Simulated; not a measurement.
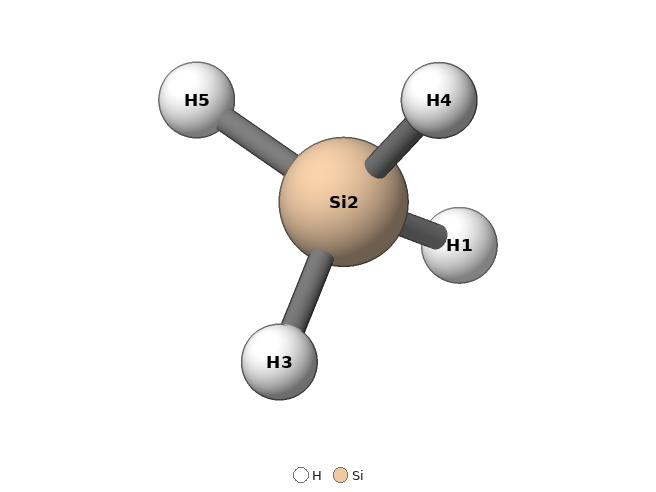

Numbered structure. The geometry was computed by an optimisation with PBE0-D4/def2-TZVP.

Which atoms are bonded, and how long are the bonds?

```
  bond  length (Å)
H1–Si2       1.484
Si2–H3       1.484
Si2–H4       1.484
Si2–H5       1.484
```

Cost: the PBE0-D4/def2-TZVP relaxation behind this (5 atoms in its input) took 0.8 s on 4 threads (processor not recorded). The program was a development build.
